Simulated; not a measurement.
## Geometry relaxation, with input and output: C₃H₃F₅N₂ (part 1 of 2)

- system: C₃H₃F₅N₂, SMILES N=C(N)C(F)(F)C(F)(F)F
- method: RKS PBE0-D4/def2-SVP

Figures and captions count atoms from 1; the log counts them from 0 in places.

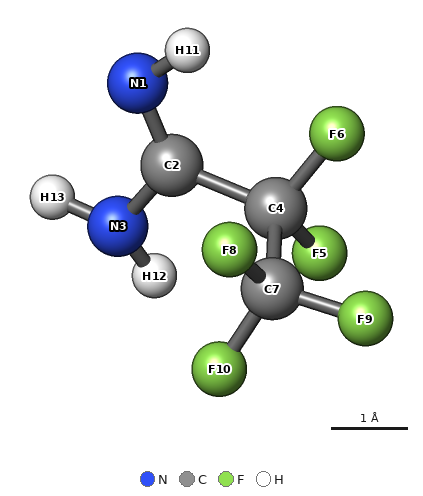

Figure 1. The input geometry (ball-and-stick view, seen at a tilt; atoms are numbered from 1 in the order of the input).

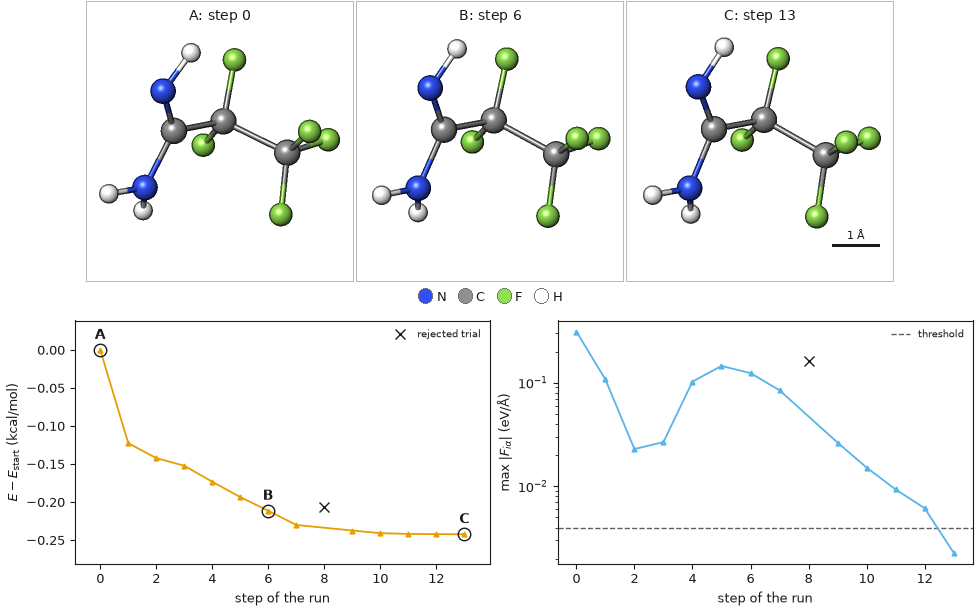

Figure 2. Frames of the relaxation (ball-and-stick view, seen at a tilt) above the curves, on which the letters mark them (the first geometry is step 0 here and step 1 in the log).

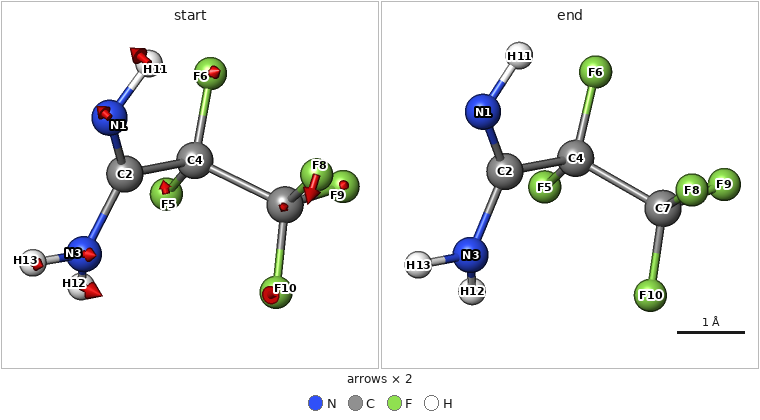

Figure 3. Before (left) and after (right) the relaxation, at one scale (ball-and-stick view, seen at a tilt). The red arrows give the displacements, magnified 2 times. Over 13 geometry steps the energy falls by 0.24 kcal/mol. The largest force component goes from 0.31 to 0.0023 eV/Å. The line search rejected the trial step at point 8 (counted from 0) and went back. F8 moves most after the best rigid fit: 0.24 Å. Largest moves by element: F 0.24 Å, H 0.23 Å, N 0.15 Å, C 0.07 Å. Distances before and after: N3–H12 1.004 → 1.010 Å, N3–H13 1.006 → 1.012 Å, N1–H11 1.014 → 1.020 Å, C4–C7 1.548 → 1.543 Å. (Atoms are counted from 1 in the order of the input.)

The input and output of the run follow.

**The input**
```yaml
crystal:
  periodic: [false, false, false]
  atoms:
    - { symbol: "N", position_ang: [-2.41524141, 0.64579537, -0.15952075] }
    - { symbol: C, position_ang: [-1.52911329, -0.25364832, -0.24066623] }
    - { symbol: "N", position_ang: [-1.76958013, -1.55901019, 0.04610863] }
    - { symbol: C, position_ang: [-0.06902124, 0.03551637, -0.59542415] }
    - { symbol: F, position_ang: [0.43976698, -0.95545092, -1.36471151] }
    - { symbol: F, position_ang: [0.01628565, 1.18417024, -1.28424922] }
    - { symbol: C, position_ang: [0.85889391, 0.17481929, 0.63591529] }
    - { symbol: F, position_ang: [0.41106186, 1.13243374, 1.43870785] }
    - { symbol: F, position_ang: [2.0886943, 0.48671289, 0.24610294] }
    - { symbol: F, position_ang: [0.90837843, -0.96640208, 1.31381541] }
    - { symbol: H, position_ang: [-2.03356858, 1.56417749, -0.35950383] }
    - { symbol: H, position_ang: [-1.16474489, -2.26593432, -0.33133001] }
    - { symbol: H, position_ang: [-2.73501161, -1.80577958, 0.18556557] }
basis:
  gaussian: { orbitals: def2-SVP }
hamiltonian:
  xc: pbe0
  dispersion: d4
relax:
  f_tol: 0.004
  max_steps: 80
```

Run as:
```bash
dft run input.yaml --threads 4 --pin off --max-ram 10240MiB --backend cpu --events-out ev --progress --plain --runs-dir out
```

**Log**
```
The last accepted step is kept in [file] (removed where the run ends without a failure and the disk answers)
Engine: dft, aarch64-unknown-linux-gnu
Functional definition: PBE0
  parameter a = 0.25
  parameter kappa = 0.804
  parameter beta = 0.06672455060314922
  exchange = (1 - a)*pbe_x(kappa = kappa, mu = beta*pi^2/3) + a*exact_x
  correlation = pbe_c(beta = beta)
1700 factors; integrals over basis functions are off by at most 3.8e-4 eV
mean field evaluation 1: about -19681.3118 eV, gradient 6.7e1 eV
mean field evaluation 2: about -19672.1816 eV, gradient 9.5e1 eV
mean field evaluation 4: about -19689.3347 eV, gradient 5.9e0 eV
mean field evaluation 8: about -19689.4973 eV, gradient 5.7e-1 eV
mean field evaluation 16: about -19689.4979 eV, gradient 1.2e-4 eV
mean field -19689.49793161 eV, -723.5757029655 hartree, gradient 2.4e-5 eV, S^2 0.000000; 0 other end points of the search recorded, 0 dependent functions left out
the calculation of the forces begins
reference -19689.49794963 eV, -723.5757036278 hartree; 40, 40 occupied and 115, 115 virtual orbitals, 1700 factors
relax step   1: F+E_penalty+E_count = -19689.76997342 eV  Δ(F+E_penalty+E_count) = +0.000e0 eV  max|allowed force component| = 3.121e-1 eV/Å  Δτ_max = 0.0000 Å  (29 SCF iters, accepted)
these checks for a lower state are left out or cut short: starts, cluster_reference, orbital_swaps, neighbouring_geometries, increment
1700 factors; integrals over basis functions are off by at most 3.9e-4 eV
mean field -19689.50286566 eV, -723.5758842885 hartree, gradient 9.5e-6 eV, S^2 0.000000; 0 other end points of the search recorded, 0 dependent functions left out
[... from here on the field's lines of each further geometry are left out, up to the last ...]
relax step   2: F+E_penalty+E_count = -19689.77528261 eV  Δ(F+E_penalty+E_count) = -5.309e-3 eV  max|allowed force component| = 1.075e-1 eV/Å  Δτ_max = 0.0145 Å  (32 SCF iters, accepted)
relax step   3: F+E_penalty+E_count = -19689.77613672 eV  Δ(F+E_penalty+E_count) = -8.541e-4 eV  max|allowed force component| = 2.288e-2 eV/Å  Δτ_max = 0.0102 Å  (32 SCF iters, accepted)
relax step   4: F+E_penalty+E_count = -19689.77657132 eV  Δ(F+E_penalty+E_count) = -4.346e-4 eV  max|allowed force component| = 2.673e-2 eV/Å  Δτ_max = 0.0157 Å  (32 SCF iters, accepted)
relax step   5: F+E_penalty+E_count = -19689.77748340 eV  Δ(F+E_penalty+E_count) = -9.121e-4 eV  max|allowed force component| = 1.025e-1 eV/Å  Δτ_max = 0.0434 Å  (31 SCF iters, accepted)
relax step   6: F+E_penalty+E_count = -19689.77835820 eV  Δ(F+E_penalty+E_count) = -8.748e-4 eV  max|allowed force component| = 1.454e-1 eV/Å  Δτ_max = 0.0596 Å  (30 SCF iters, accepted)
relax step   7: F+E_penalty+E_count = -19689.77913883 eV  Δ(F+E_penalty+E_count) = -7.806e-4 eV  max|allowed force component| = 1.239e-1 eV/Å  Δτ_max = 0.0311 Å  (31 SCF iters, accepted)
relax step   8: F+E_penalty+E_count = -19689.77994702 eV  Δ(F+E_penalty+E_count) = -8.082e-4 eV  max|allowed force component| = 8.458e-2 eV/Å  Δτ_max = 0.0395 Å  (31 SCF iters, accepted)
relax step   9: F+E_penalty+E_count = -19689.77893593 eV  Δ(F+E_penalty+E_count) = +1.011e-3 eV  max|allowed force component| = 1.611e-1 eV/Å  Δτ_max = 0.0167 Å  (32 SCF iters, rejected (line search))
relax step  10: F+E_penalty+E_count = -19689.78026497 eV  Δ(F+E_penalty+E_count) = -3.180e-4 eV  max|allowed force component| = 2.645e-2 eV/Å  Δτ_max = 0.0080 Å  (25 SCF iters, accepted)
relax step  11: F+E_penalty+E_count = -19689.78041371 eV  Δ(F+E_penalty+E_count) = -1.487e-4 eV  max|allowed force component| = 1.518e-2 eV/Å  Δτ_max = 0.0218 Å  (31 SCF iters, accepted)
relax step  12: F+E_penalty+E_count = -19689.78045906 eV  Δ(F+E_penalty+E_count) = -4.534e-5 eV  max|allowed force component| = 9.327e-3 eV/Å  Δτ_max = 0.0147 Å  (31 SCF iters, accepted)
relax step  13: F+E_penalty+E_count = -19689.78047034 eV  Δ(F+E_penalty+E_count) = -1.129e-5 eV  max|allowed force component| = 6.150e-3 eV/Å  Δτ_max = 0.0043 Å  (23 SCF iters, accepted)
the calculation of the forces begins
reference -19689.50783403 eV, -723.5760668729 hartree; 40, 40 occupied and 115, 115 virtual orbitals, 1700 factors
relax step  14: F+E_penalty+E_count = -19689.78047560 eV  Δ(F+E_penalty+E_count) = -5.259e-6 eV  max|allowed force component| = 2.287e-3 eV/Å  Δτ_max = 0.0036 Å  (24 SCF iters, accepted)
1700 factors; integrals over basis functions are off by at most 3.9e-4 eV
mean field -19689.50781559 eV, -723.5760661953 hartree, gradient 1.3e-5 eV, S^2 0.000000; 1 other end points of the search recorded, 0 dependent functions left out
the calculation of the forces begins
reference -19689.50783403 eV, -723.5760668729 hartree; 40, 40 occupied and 115, 115 virtual orbitals, 1700 factors
Total energy: -19689.78049404 eV, -723.5860869435 hartree
Atom 0 at    -2.456027     0.654388    -0.305485 Å, force    -0.000046     0.001413     0.000677 eV/Å
Atom 1 at    -1.537329    -0.219612    -0.256183 Å, force     0.000225    -0.002287     0.000451 eV/Å
Atom 2 at    -1.742057    -1.500962     0.155264 Å, force     0.000018     0.000750    -0.001582 eV/Å
Atom 3 at    -0.074299     0.072562    -0.596528 Å, force    -0.001237     0.000203     0.000518 eV/Å
Atom 4 at     0.404542    -0.874747    -1.433474 Å, force     0.000367     0.000193     0.000145 eV/Å
Atom 5 at     0.021421     1.264084    -1.203653 Å, force     0.000443    -0.000043     0.000682 eV/Å
Atom 6 at     0.860602     0.106973     0.630284 Å, force     0.002046     0.001096     0.000463 eV/Å
Atom 7 at     0.366834     0.922323     1.552142 Å, force    -0.000438    -0.000544    -0.000989 eV/Å
Atom 8 at     2.063078     0.537074     0.278124 Å, force    -0.000220    -0.000463    -0.000340 eV/Å
Atom 9 at     0.982976    -1.108846     1.150489 Å, force    -0.000883     0.000112    -0.000177 eV/Å
Atom 10 at    -2.077299     1.558802    -0.585638 Å, force    -0.000499    -0.000072    -0.000710 eV/Å
Atom 11 at    -1.097236    -2.221154    -0.138640 Å, force    -0.000147    -0.000130     0.000531 eV/Å
Atom 12 at    -2.708405    -1.773486     0.284109 Å, force     0.000371    -0.000228     0.000332 eV/Å
Dipole moment:    -0.000743    -0.380719    -0.047040 e Å
```

**Trajectory as extended XYZ (Å, eV, eV/Å), 14 frames, from step=1 to step=14**
```
13
Properties=species:S:1:pos:R:3:forces:R:3 step=1 energy=-19689.76997
N    -2.4152    0.6458   -0.1595   -0.3121   0.0735   0.0512
C    -1.5291   -0.2536   -0.2407    0.1804  -0.0605  -0.0289
N    -1.7696   -1.5590    0.0461    0.1443   0.1149   0.0790
C    -0.0690    0.0355   -0.5954    0.1656  -0.0208   0.0246
F     0.4398   -0.9555   -1.3647   -0.0548   0.0215   0.0878
F     0.0163    1.1842   -1.2842   -0.0458  -0.0105   0.0600
C     0.8589    0.1748    0.6359    0.0672  -0.0129  -0.0194
F     0.4111    1.1324    1.4387   -0.0227  -0.0613  -0.0717
F     2.0887    0.4867    0.2461   -0.1096  -0.0190   0.0083
F     0.9084   -0.9664    1.3138   -0.0492   0.0566  -0.0777
H    -2.0336    1.5642   -0.3595    0.1139   0.1806  -0.0567
H    -1.1647   -2.2659   -0.3313    0.1889  -0.1943  -0.1120
H    -2.7350   -1.8058    0.1856   -0.2660  -0.0678   0.0554
13
Properties=species:S:1:pos:R:3:forces:R:3 step=2 energy=-19689.77528
N    -2.4156    0.6525   -0.1605   -0.1075  -0.0087   0.0075
C    -1.5278   -0.2501   -0.2405    0.0353   0.0095  -0.0086
N    -1.7616   -1.5575    0.0503    0.0204   0.0229   0.0331
C    -0.0684    0.0371   -0.5963    0.0602  -0.0061   0.0131
F     0.4367   -0.9548   -1.3648   -0.0203   0.0138   0.0265
F     0.0149    1.1876   -1.2811   -0.0031  -0.0020   0.0179
C     0.8552    0.1709    0.6341    0.0117  -0.0079  -0.0390
F     0.4020    1.1247    1.4370    0.0002  -0.0219  -0.0157
F     2.0845    0.4838    0.2483   -0.0425  -0.0072   0.0211
F     0.8989   -0.9733    1.3054   -0.0046   0.0250  -0.0281
H    -2.0302    1.5715   -0.3686    0.0609   0.0328  -0.0156
H    -1.1523   -2.2655   -0.3307    0.0416  -0.0291  -0.0268
H    -2.7293   -1.8094    0.1984   -0.0522  -0.0213   0.0144
13
Properties=species:S:1:pos:R:3:forces:R:3 step=3 energy=-19689.77614
N    -2.4178    0.6548   -0.1664   -0.0229  -0.0017  -0.0009
C    -1.5284   -0.2480   -0.2415    0.0017   0.0128   0.0008
N    -1.7580   -1.5555    0.0553   -0.0162  -0.0037   0.0106
C    -0.0687    0.0389   -0.5971    0.0087   0.0006   0.0055
F     0.4343   -0.9522   -1.3666   -0.0050   0.0010  -0.0074
F     0.0154    1.1912   -1.2783    0.0035   0.0016   0.0000
C     0.8531    0.1679    0.6324   -0.0017  -0.0043  -0.0123
F     0.3971    1.1170    1.4386   -0.0015   0.0027   0.0091
F     2.0819    0.4835    0.2507   -0.0018   0.0034   0.0068
F     0.8959   -0.9792    1.2976    0.0087  -0.0053  -0.0020
H    -2.0264    1.5729   -0.3752    0.0166  -0.0186  -0.0091
H    -1.1457   -2.2629   -0.3260   -0.0072   0.0137   0.0009
H    -2.7258   -1.8112    0.2071    0.0170  -0.0022  -0.0019
```

Run time: the PBE0-D4/def2-SVP relaxation behind this (13 atoms in its input) took 54 s of wall time on 4 threads of Arm Neoverse V1, with a peak memory of 0.52 GiB. The host was shared, so the time is rough. The program was a development build.
